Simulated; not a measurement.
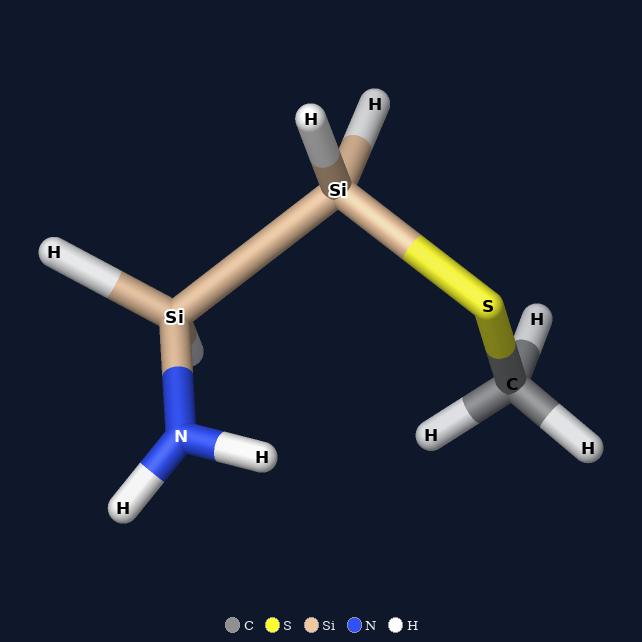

The computed structure is the end point of a PBE0-D4/def2-TZVP optimisation. No frequency run is at hand to confirm it as a minimum. Properties computed with RKS PBE-D4/def2-TZVPP.

Computed properties:

The species is CH9NSSi2 (`CS[SiH2][SiH2]N`).
- dipole moment: 1.76 D
- HOMO energy (Kohn–Sham orbital): −5.64 eV
- LUMO energy (Kohn–Sham orbital): −1.26 eV
- HOMO–LUMO gap: 4.38 eV
- dispersion correction: −36.8 kJ/mol

Run time: the PBE-D4/def2-TZVPP single point behind this (14 atoms in its input) took 3.4 s of wall time on one NVIDIA H100 GPU, with 2 threads of AMD EPYC 7R13. The host and GPU were shared, and the program was a development build.
